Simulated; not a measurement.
```yaml
atoms:
  - { symbol: C, position_ang: [0.2404, 0.4976, 1.0314] }
  - { symbol: Al, position_ang: [-1.1091, -0.6072, 1.8772] }
  - { symbol: F, position_ang: [-2.6790, -0.7791, 2.2784] }
  - { symbol: F, position_ang: [0.0694, -1.8408, 2.2901] }
  - { symbol: Ga, position_ang: [1.6490, -0.7733, 1.4179] }
  - { symbol: H, position_ang: [0.4216, 1.4813, 1.4991] }
  - { symbol: H, position_ang: [0.1146, 0.6691, -0.0521] }
  - { symbol: H, position_ang: [2.9231, -1.6032, 1.6001] }
```

Geometry: PBE0-D3(BJ)/def2-SVP.

Computed with isolated molecule in a Gaussian basis; Kohn-Sham density functional theory, functional PBE0.

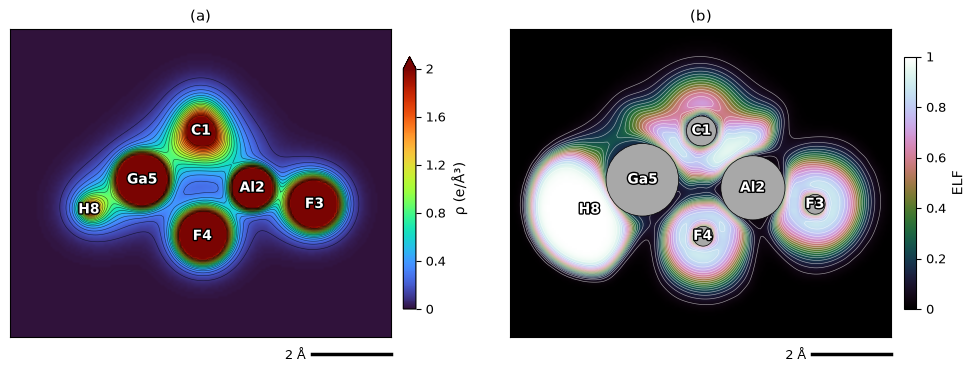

CH$_{3}$AlF$_{2}$Ga (charge +1). (a) total electron density; (b) electron localisation function on the plane of atoms C1, Al2 and F4. Grey discs cover the atomic cores in the ELF map.

Q: Describe what can be read from this map.

A: The section cuts through C, Al, F, Ga and H sites.
Al–F (1.63 Å): ρ is about 0.96 e/Å³ halfway; the ELF peaks at about 0.85 in the valence shell of F, 0.6 Å from its nucleus, and is about 0.25 at the midpoint.
C–Ga (1.94 Å): the density is about 0.83 e/Å³ at the midpoint; the ELF peaks at about 0.85 in the valence shell of C, 0.7 Å from its nucleus, and is about 0.55 at the midpoint.
C–Al (1.94 Å): ρ is about 0.73 e/Å³ halfway; the ELF peaks at about 0.95 between the atoms; a shared but strongly polarised pair.
Ga–F (2.10 Å): ρ at the midpoint is about 0.39 e/Å³; the ELF is about 0.15 at the midpoint.
Al–F (1.76 Å): ρ at the midpoint is about 0.71 e/Å³; the ELF peaks at about 0.85 in the valence shell of F, 0.5 Å from its nucleus, and is about 0.40 at the midpoint.
The ELF also peaks beside F4 and F3, away from the bonds: lone-pair regions.

Time and hardware: the run behind this (8 atoms in its input) took 11 s (wall time) on 2 threads of Intel Xeon Platinum 8259CL (Skylake/Cascade Lake). Command: `dft run input.yaml --threads 2 --pin off --max-ram 4350MiB --events-out events.jsonl --progress --plain --runs-dir runs`. The host was shared, and the program was a development build.
